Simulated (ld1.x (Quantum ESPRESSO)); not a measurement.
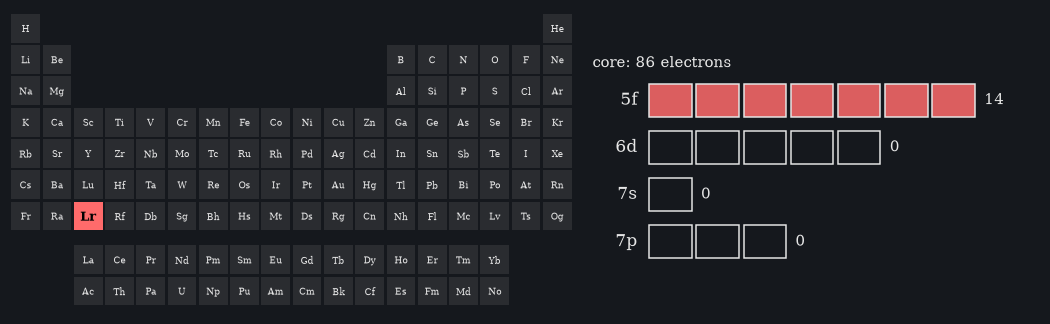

Figure 1. Left, the place of lawrencium in the periodic table; right, the valence shells of the reference configuration: a box for each of the 2l + 1 orbitals, shaded by the share of the shell that is filled, with the electron count at the right.

**Pseudopotential generation for Lr (part 1 of 2)**

- system: lawrencium (Lr, Z = 103), core [Rn], reference valence 5f14 6d0 7s0 7p0 (an ion of charge +3), valence charge 17.
- method: TM potential, PBE, non-relativistic, made with ld1.x (Quantum ESPRESSO) 7.5

## The input
```
 &input
   title='Lr', zed=103., rel=0, dft='PBE', iswitch=3,
   config='[Rn] 5f14 6d0 7s0 7p0',
   nld=4, rlderiv=3.35, eminld=-5.0, emaxld=5.0, deld=0.02
 /
 &inputp
   pseudotype=2, tm=.true., lloc=-1, rcloc=0.80,
   nlcc=.true.,
   file_pseudopw='Lr.UPF', file_wfcaegen='ae.wfc', file_wfcncgen='nc.wfc', file_beta='beta', file_chi='chi'
 /
4
7S  1  0   0.00   0.00  3.10  3.10  0.0
7P  2  1   0.00   0.00  2.95  2.95  0.0
6D  3  2   0.00   0.00  2.75  2.75  0.0
5F  4  3  14.00   0.00  0.85  0.85  0.0
 &test
   configts(1)='5f14 6d0 7s0 7p0'
 /
```

## Input of the test run
```
 &input
   title='Lr', zed=103., rel=0, dft='PBE', iswitch=2,
   config='[Rn] 5f14 6d0 7s0 7p0'
 /
 &test
   file_pseudo='Lr.UPF', nconf=8,
   configts(1)='5f14 6d0 7s0 7p0',
   configts(2)='5f14 6d0 7s2 7p1',
   configts(3)='5f14 6d0 7s2 7p0',
   configts(4)='5f14 6d0 7s1 7p0',
   configts(5)='5f14 6d0 7s2 7p0.5',
   configts(6)='5f13 6d1 7s2 7p1',
   configts(7)='5f14 6d1 7s1 7p0',
   configts(8)='5f13 6d0 7s2 7p1'
 /
```

Hardware: 1 CPU thread, shared host.

Launched with:
```bash
ld1.x < Lr.in > Lr.out
```

## The program's output
```
     Program LD1 v.7.5
     --------------------------- All-electron run ----------------------------

     Lr

     atomic number is103.00
     dft =PBE   lsd =0 sic =0 latt =0  beta=0.20 tr2=1.0E-14
     Exchange-correlation= PBE
                           (   1   4   3   4   0   0   0)
     mesh =1301 r(mesh) = 101.01520 a.u. xmin = -7.00 dx = 0.01250
     1 Ry =  13.60569312 eV

     n l     nl                  e(Ry)          e(Ha)          e(eV)
     1 0     1S 1( 2.00)     -9336.7671     -4668.3836   -127033.1884
     2 0     2S 1( 2.00)     -1657.8430      -828.9215    -22556.1029
     2 1     2P 1( 6.00)     -1610.1866      -805.0933    -21907.7042
     3 0     3S 1( 2.00)      -434.2749      -217.1375     -5908.6112
     3 1     3P 1( 6.00)      -410.3592      -205.1796     -5583.2215
     4 0     4S 1( 2.00)      -116.9313       -58.4657     -1590.9315
     4 1     4P 1( 6.00)      -105.4388       -52.7194     -1434.5674
     3 2     3D 1(10.00)      -365.6642      -182.8321     -4975.1143
     5 0     5S 1( 2.00)       -27.0284       -13.5142      -367.7400
     5 1     5P 1( 6.00)       -22.2564       -11.1282      -302.8143
     4 2     4D 1(10.00)       -83.8888       -41.9444     -1141.3653
     6 0     6S 1( 2.00)        -5.0639        -2.5320       -68.8980
     5 2     5D 1(10.00)       -13.7290        -6.8645      -186.7932
     4 3     4F 1(14.00)       -53.6686       -26.8343      -730.1986
     6 1     6P 1( 6.00)        -3.7326        -1.8663       -50.7844
     5 3     5F 1(14.00)        -3.4646        -1.7323       -47.1383
     6 2     6D 1( 0.00)        -1.8355        -0.9177       -24.9732
     7 0     7S 1( 0.00)        -1.5542        -0.7771       -21.1464
     7 1     7P 1( 0.00)        -1.2278        -0.6139       -16.7056

     final scf error:  5.9E-15 reached in  33 iterations

     Etot =  -67123.289981 Ry,  -33561.644991 Ha, -913258.884890 eV

     Ekin =   67111.278866 Ry,   33555.639433 Ha,  913095.465343 eV
     Encl = -159137.249963 Ry,  -79568.624982 Ha,-2165172.587434 eV
     Eh   =   25951.436858 Ry,   12975.718429 Ha,  353087.285985 eV
     Exc  =   -1048.755742 Ry,    -524.377871 Ha,  -14269.048784 eV

     normalization and overlap integrals

     s(1S/1S) =  1.000000  <r> =   0.0147  <r2> =    0.0003  r(max) =   0.0097
     s(2S/2S) =  1.000000  <r> =   0.0611  <r2> =    0.0044  r(max) =   0.0525
     s(2P/2P) =  1.000000  <r> =   0.0515  <r2> =    0.0032  r(max) =   0.0404
     s(3S/3S) =  1.000000  <r> =   0.1509  <r2> =    0.0259  r(max) =   0.1409
     s(3P/3P) =  1.000000  <r> =   0.1427  <r2> =    0.0235  r(max) =   0.1324
     s(4S/4S) =  1.000000  <r> =   0.3156  <r2> =    0.1119  r(max) =   0.3020
     s(4P/4P) =  1.000000  <r> =   0.3132  <r2> =    0.1110  r(max) =   0.2983
     s(3D/3D) =  1.000000  <r> =   0.1230  <r2> =    0.0176  r(max) =   0.1018
     s(5S/5S) =  1.000000  <r> =   0.6328  <r2> =    0.4469  r(max) =   0.6082
     s(5P/5P) =  1.000000  <r> =   0.6532  <r2> =    0.4784  r(max) =   0.6159
     s(4D/4D) =  1.000000  <r> =   0.3057  <r2> =    0.1071  r(max) =   0.2837
     s(6S/6S) =  1.000000  <r> =   1.4309  <r2> =    2.2831  r(max) =   1.3038
     s(5D/5D) =  1.000000  <r> =   0.7070  <r2> =    0.5668  r(max) =   0.6474
     s(4F/4F) =  1.000000  <r> =   0.2858  <r2> =    0.0943  r(max) =   0.2352
     s(6P/6P) =  1.000000  <r> =   1.5947  <r2> =    2.8516  r(max) =   1.4053
     s(5F/5F) =  1.000000  <r> =   0.9186  <r2> =    1.0069  r(max) =   0.7336
     s(6D/6D) =  1.000000  <r> =   2.1903  <r2> =    5.4637  r(max) =   1.8272
     s(7S/7S) =  1.000000  <r> =   3.2853  <r2> =   11.9540  r(max) =   3.0504
     s(7P/7P) =  1.000000  <r> =   3.7502  <r2> =   15.6261  r(max) =   3.5000

     ------------------------ End of All-electron run ------------------------

     --------------------- Generating NC pseudopotential ---------------------

      Generating local potential from pseudized AE potential:
      Matching radius rcloc =   0.8000

      Local pseudo, rcloc= 0.791 Estimated cut-off energy=    39.59 Ry

      Computing core charge for nlcc:

       r > 0.71 : true rho core
       r < 0.71 : rho core = a sin(br)/r    a=  80.44  b=   3.47

      Integrated core pseudo-charge :  32.22

      Wfc   7S  rcut= 3.128  Using Troullier-Martins method

      Wfc   7P  rcut= 2.975  Using Troullier-Martins method

      Wfc   6D  rcut= 2.760  Using Troullier-Martins method

      Wfc   5F  rcut= 0.852  Using Troullier-Martins method

     ------------------- End of pseudopotential generation -------------------

     --------------------------- All-electron run ----------------------------

     Lr

     atomic number is103.00
     dft =PBE   lsd =0 sic =0 latt =0  beta=0.20 tr2=1.0E-14
     Exchange-correlation= PBE
                           (   1   4   3   4   0   0   0)
     mesh =1301 r(mesh) = 101.01520 a.u. xmin = -7.00 dx = 0.01250
     1 Ry =  13.60569312 eV

     n l     nl                  e(Ry)          e(Ha)          e(eV)
     1 0     1S 1( 2.00)     -9336.7671     -4668.3836   -127033.1884
     2 0     2S 1( 2.00)     -1657.8430      -828.9215    -22556.1029
     2 1     2P 1( 6.00)     -1610.1866      -805.0933    -21907.7042
     3 0     3S 1( 2.00)      -434.2749      -217.1375     -5908.6112
     3 1     3P 1( 6.00)      -410.3592      -205.1796     -5583.2215
     4 0     4S 1( 2.00)      -116.9313       -58.4657     -1590.9315
     4 1     4P 1( 6.00)      -105.4388       -52.7194     -1434.5674
     3 2     3D 1(10.00)      -365.6642      -182.8321     -4975.1143
     5 0     5S 1( 2.00)       -27.0284       -13.5142      -367.7400
     5 1     5P 1( 6.00)       -22.2564       -11.1282      -302.8143
     4 2     4D 1(10.00)       -83.8888       -41.9444     -1141.3653
     6 0     6S 1( 2.00)        -5.0639        -2.5320       -68.8980
     5 2     5D 1(10.00)       -13.7290        -6.8645      -186.7932
     4 3     4F 1(14.00)       -53.6686       -26.8343      -730.1986
     6 1     6P 1( 6.00)        -3.7326        -1.8663       -50.7844
     5 3     5F 1(14.00)        -3.4646        -1.7323       -47.1383
     6 2     6D 1( 0.00)        -1.8355        -0.9177       -24.9732
     7 0     7S 1( 0.00)        -1.5542        -0.7771       -21.1464
     7 1     7P 1( 0.00)        -1.2278        -0.6139       -16.7056

     final scf error:  5.9E-15 reached in  33 iterations

     Etot =  -67123.289981 Ry,  -33561.644991 Ha, -913258.884890 eV

     Ekin =   67111.278866 Ry,   33555.639433 Ha,  913095.465343 eV
     Encl = -159137.249963 Ry,  -79568.624982 Ha,-2165172.587434 eV
     Eh   =   25951.436858 Ry,   12975.718429 Ha,  353087.285985 eV
     Exc  =   -1048.755742 Ry,    -524.377871 Ha,  -14269.048784 eV

     normalization and overlap integrals

     s(1S/1S) =  1.000000  <r> =   0.0147  <r2> =    0.0003  r(max) =   0.0097
     s(2S/2S) =  1.000000  <r> =   0.0611  <r2> =    0.0044  r(max) =   0.0525
     s(2P/2P) =  1.000000  <r> =   0.0515  <r2> =    0.0032  r(max) =   0.0404
     s(3S/3S) =  1.000000  <r> =   0.1509  <r2> =    0.0259  r(max) =   0.1409
     s(3P/3P) =  1.000000  <r> =   0.1427  <r2> =    0.0235  r(max) =   0.1324
     s(4S/4S) =  1.000000  <r> =   0.3156  <r2> =    0.1119  r(max) =   0.3020
     s(4P/4P) =  1.000000  <r> =   0.3132  <r2> =    0.1110  r(max) =   0.2983
     s(3D/3D) =  1.000000  <r> =   0.1230  <r2> =    0.0176  r(max) =   0.1018
     s(5S/5S) =  1.000000  <r> =   0.6328  <r2> =    0.4469  r(max) =   0.6082
     s(5P/5P) =  1.000000  <r> =   0.6532  <r2> =    0.4784  r(max) =   0.6159
     s(4D/4D) =  1.000000  <r> =   0.3057  <r2> =    0.1071  r(max) =   0.2837
     s(6S/6S) =  1.000000  <r> =   1.4309  <r2> =    2.2831  r(max) =   1.3038
     s(5D/5D) =  1.000000  <r> =   0.7070  <r2> =    0.5668  r(max) =   0.6474
     s(4F/4F) =  1.000000  <r> =   0.2858  <r2> =    0.0943  r(max) =   0.2352
     s(6P/6P) =  1.000000  <r> =   1.5947  <r2> =    2.8516  r(max) =   1.4053
     s(5F/5F) =  1.000000  <r> =   0.9186  <r2> =    1.0069  r(max) =   0.7336
     s(6D/6D) =  1.000000  <r> =   2.1903  <r2> =    5.4637  r(max) =   1.8272
     s(7S/7S) =  1.000000  <r> =   3.2853  <r2> =   11.9540  r(max) =   3.0504
     s(7P/7P) =  1.000000  <r> =   3.7502  <r2> =   15.6261  r(max) =   3.5000

     ------------------------ End of All-electron run ------------------------

     Computing logarithmic derivative in   3.35027
     Computing logarithmic derivative in   3.35027
     Computing the partial wave expansion
     R is outside the sphere for l=    0 j= 0.00
     R is outside the sphere for l=    1 j= 0.00
     R is outside the sphere for l=    2 j= 0.00
     R is outside the sphere for l=    3 j= 0.00

     ---------------------- Testing the pseudopotential ----------------------

     Lr

     atomic number is103.00   valence charge is 17.00
     dft =PBE   lsd =0 sic =0 latt =0  beta=0.20 tr2=1.0E-14
     mesh =1301 r(mesh) = 101.01520 xmin = -7.00 dx = 0.01250

     n l     nl             e AE (Ry)        e PS (Ry)    De AE-PS (Ry)
     4 3     5F   1(14.00)       -3.46460       -3.46460       -0.00000
     3 2     6D   1( 0.00)       -1.83549       -1.83549        0.00000
     1 0     7S   1( 0.00)       -1.55423       -1.55423        0.00000
     2 1     7P   1( 0.00)       -1.22784       -1.22784       -0.00000

     eps = 1.1E-15  iter =  6

     Etot =  -67123.289981 Ry,  -33561.644991 Ha, -913258.884890 eV
     Etotps =  -323.795325 Ry,    -161.897662 Ha,   -4405.459824 eV

     Ekin =     354.095161 Ry,     177.047581 Ha,    4817.710100 eV
     Encl =    -762.121256 Ry,    -381.060628 Ha,  -10369.187928 eV
     Ehrt =     192.039447 Ry,      96.019724 Ha,    2612.829784 eV
     Ecxc =    -130.413339 Ry,     -65.206670 Ha,   -1774.363870 eV
     (Ecc =     -86.181784 Ry,     -43.090892 Ha,   -1172.562903 eV)
     Epseu=      22.604662 Ry,      11.302331 Ha,     307.552089 eV

     ---------------------- End of pseudopotential test ----------------------
```

## Output of the test run (extracts)
```
     ---------------------- Testing the pseudopotential ----------------------

     Lr

     atomic number is103.00   valence charge is 17.00
     dft =PBE   lsd =0 sic =0 latt =0  beta=0.20 tr2=1.0E-14
     mesh =1301 r(mesh) = 101.01520 xmin = -7.00 dx = 0.01250

     n l     nl             e AE (Ry)        e PS (Ry)    De AE-PS (Ry)
     4 3     5F   1(14.00)       -3.46460       -3.46460       -0.00000
     3 2     6D   1( 0.00)       -1.83549       -1.83549        0.00000
     1 0     7S   1( 0.00)       -1.55423       -1.55423       -0.00000
     2 1     7P   1( 0.00)       -1.22784       -1.22784       -0.00000

     eps = 1.5E-17  iter =  6

     Etot =  -67123.289981 Ry,  -33561.644990 Ha, -913258.884881 eV
     Etotps =  -323.795325 Ry,    -161.897662 Ha,   -4405.459824 eV

     Ekin =     354.095162 Ry,     177.047581 Ha,    4817.710116 eV
     Encl =    -762.121257 Ry,    -381.060629 Ha,  -10369.187949 eV
     Ehrt =     192.039447 Ry,      96.019724 Ha,    2612.829790 eV
     Ecxc =    -130.413339 Ry,     -65.206670 Ha,   -1774.363871 eV
     (Ecc =     -86.181784 Ry,     -43.090892 Ha,   -1172.562903 eV)
     Epseu=      22.604662 Ry,      11.302331 Ha,     307.552090 eV

     ---------------------- End of pseudopotential test ----------------------

     ---------------------- Testing the pseudopotential ----------------------

     Lr

     atomic number is103.00   valence charge is 17.00
     dft =PBE   lsd =0 sic =0 latt =0  beta=0.20 tr2=1.0E-14
     mesh =1301 r(mesh) = 101.01520 xmin = -7.00 dx = 0.01250

     n l     nl             e AE (Ry)        e PS (Ry)    De AE-PS (Ry)
     4 3     5F   1(14.00)       -1.92607       -2.31633        0.39026  !
     3 2     6D   1( 0.00)       -0.40870       -0.53131        0.12261  !
     1 0     7S   1( 2.00)       -0.36941       -0.70704        0.33763  !
     2 1     7P   1( 1.00)       -0.16921       -0.16921        0.00000

     eps = 1.2E-15  iter = 23

     Etot =  -67125.862696 Ry,  -33562.931348 Ha, -913293.888453 eV
     Etotps =  -326.216441 Ry,    -163.108221 Ha,   -4438.400789 eV
     dEtot_ae =      -2.572715 Ry
     dEtot_ps =      -2.421116 Ry,   Delta E=      -0.151599 Ry

     Ekin =     353.958575 Ry,     176.979287 Ha,    4815.851746 eV
     Encl =    -781.555448 Ry,    -390.777724 Ha,  -10633.603584 eV
     Ehrt =     209.080388 Ry,     104.540194 Ha,    2844.683594 eV
     Ecxc =    -131.129089 Ry,     -65.564544 Ha,   -1784.102139 eV
     (Ecc =     -86.181784 Ry,     -43.090892 Ha,   -1172.562903 eV)
     Epseu=      23.429133 Ry,      11.714566 Ha,     318.769594 eV

     ---------------------- End of pseudopotential test ----------------------

     ---------------------- Testing the pseudopotential ----------------------

     Lr

     atomic number is103.00   valence charge is 17.00
     dft =PBE   lsd =0 sic =0 latt =0  beta=0.20 tr2=1.0E-14
     mesh =1301 r(mesh) = 101.01520 xmin = -7.00 dx = 0.01250

     n l     nl             e AE (Ry)        e PS (Ry)    De AE-PS (Ry)
     4 3     5F   1(14.00)       -2.31934       -2.31633       -0.00301
     3 2     6D   1( 0.00)       -0.78919       -0.78277       -0.00642  !
     1 0     7S   1( 2.00)       -0.70840       -0.70704       -0.00136
     2 1     7P   1( 0.00)       -0.47431       -0.47431        0.00000

     eps = 2.9E-15  iter = 10

     Etot =  -67125.544316 Ry,  -33562.772158 Ha, -913289.556683 eV
     Etotps =  -326.047234 Ry,    -163.023617 Ha,   -4436.098609 eV
     dEtot_ae =      -2.254336 Ry
     dEtot_ps =      -2.251909 Ry,   Delta E=      -0.002427 Ry

     Ekin =     354.127782 Ry,     177.063891 Ha,    4818.153935 eV
     Encl =    -781.555449 Ry,    -390.777724 Ha,  -10633.603596 eV
     Ehrt =     209.080388 Ry,     104.540194 Ha,    2844.683599 eV
     Ecxc =    -131.129089 Ry,     -65.564544 Ha,   -1784.102140 eV
     (Ecc =     -86.181784 Ry,     -43.090892 Ha,   -1172.562903 eV)
     Epseu=      23.429133 Ry,      11.714566 Ha,     318.769592 eV

     ---------------------- End of pseudopotential test ----------------------

     ---------------------- Testing the pseudopotential ----------------------

     Lr

     atomic number is103.00   valence charge is 17.00
     dft =PBE   lsd =0 sic =0 latt =0  beta=0.20 tr2=1.0E-14
     mesh =1301 r(mesh) = 101.01520 xmin = -7.00 dx = 0.01250

     n l     nl             e AE (Ry)        e PS (Ry)    De AE-PS (Ry)
     4 3     5F   1(14.00)       -2.86210       -2.85967       -0.00242
     3 2     6D   1( 0.00)       -1.28937       -1.28472       -0.00464
     1 0     7S   1( 1.00)       -1.12159       -1.12012       -0.00147
     2 1     7P   1( 0.00)       -0.84757       -0.84757        0.00000

     eps = 9.0E-15  iter =  7

     Etot =  -67124.631640 Ry,  -33562.315820 Ha, -913277.139082 eV
     Etotps =  -325.136054 Ry,    -162.568027 Ha,   -4423.701369 eV
     dEtot_ae =      -1.341659 Ry
     dEtot_ps =      -1.340729 Ry,   Delta E=      -0.000930 Ry

     Ekin =     354.099340 Ry,     177.049670 Ha,    4817.766955 eV
     Encl =    -772.343821 Ry,    -386.171910 Ha,  -10508.273014 eV
     Ehrt =     200.771272 Ry,     100.385636 Ha,    2731.632321 eV
     Ecxc =    -130.770986 Ry,     -65.385493 Ha,   -1779.229900 eV
     (Ecc =     -86.181784 Ry,     -43.090892 Ha,   -1172.562903 eV)
     Epseu=      23.108140 Ry,      11.554070 Ha,     314.402268 eV

     ---------------------- End of pseudopotential test ----------------------

     ---------------------- Testing the pseudopotential ----------------------

     Lr

     atomic number is103.00   valence charge is 17.00
     dft =PBE   lsd =0 sic =0 latt =0  beta=0.20 tr2=1.0E-14
     mesh =1301 r(mesh) = 101.01520 xmin = -7.00 dx = 0.01250

     n l     nl             e AE (Ry)        e PS (Ry)    De AE-PS (Ry)
     4 3     5F   1(14.00)       -2.11198       -2.31633        0.20435  !
     3 2     6D   1( 0.00)       -0.58983       -0.76678        0.17695  !
     1 0     7S   1( 2.00)       -0.53322       -0.70704        0.17382  !
     2 1     7P   1( 0.50)       -0.31671       -0.31671        0.00000

     eps = 3.7E-15  iter = 25

     Etot =  -67125.741734 Ry,  -33562.870867 Ha, -913292.242682 eV
     Etotps =  -326.205592 Ry,    -163.102796 Ha,   -4438.253175 eV
     dEtot_ae =      -2.451753 Ry
     dEtot_ps =      -2.410267 Ry,   Delta E=      -0.041486 Ry

     Ekin =     353.969422 Ry,     176.984711 Ha,    4815.999332 eV
     Encl =    -781.555445 Ry,    -390.777722 Ha,  -10633.603540 eV
     Ehrt =     209.080387 Ry,     104.540193 Ha,    2844.683578 eV
     Ecxc =    -131.129088 Ry,     -65.564544 Ha,   -1784.102136 eV
     (Ecc =     -86.181784 Ry,     -43.090892 Ha,   -1172.562903 eV)
     Epseu=      23.429133 Ry,      11.714566 Ha,     318.769591 eV

     ---------------------- End of pseudopotential test ----------------------

     ---------------------- Testing the pseudopotential ----------------------

     Lr

     atomic number is103.00   valence charge is 17.00
     dft =PBE   lsd =0 sic =0 latt =0  beta=0.20 tr2=1.0E-14
     mesh =1301 r(mesh) = 101.01520 xmin = -7.00 dx = 0.01250

     n l     nl             e AE (Ry)        e PS (Ry)    De AE-PS (Ry)
     4 3     5F   1(13.00)       -2.36115       -0.00307       -2.35808  !
     3 2     6D   1( 1.00)       -0.50495       -0.00006       -0.50489  !
     1 0     7S   1( 2.00)       -0.38924       -0.67864        0.28940  !
     2 1     7P   1( 1.00)       -0.17423       -0.49763        0.32339  !

     eps = 6.6E-15  iter = 46

     Etot =  -67124.175973 Ry,  -33562.087987 Ha, -913270.939424 eV
     Etotps =   -88.076686 Ry,     -44.038343 Ha,   -1198.344368 eV
     dEtot_ae =      -0.885993 Ry
     dEtot_ps =     235.718638 Ry,   Delta E=    -236.604631 Ry

     Ekin =      -1.894903 Ry,      -0.947451 Ha,     -25.781464 eV
     Encl =       0.000000 Ry,       0.000000 Ha,       0.000000 eV
     Ehrt =       0.000000 Ry,       0.000000 Ha,       0.000000 eV
     Ecxc =     -86.181784 Ry,     -43.090892 Ha,   -1172.562903 eV
     (Ecc =     -86.181784 Ry,     -43.090892 Ha,   -1172.562903 eV)

     ---------------------- End of pseudopotential test ----------------------
```

(Continued in part 2.) Outcome of the run: generated, with a ghost state.

The run behind this took 2 s of wall time on one thread (processor not recorded).
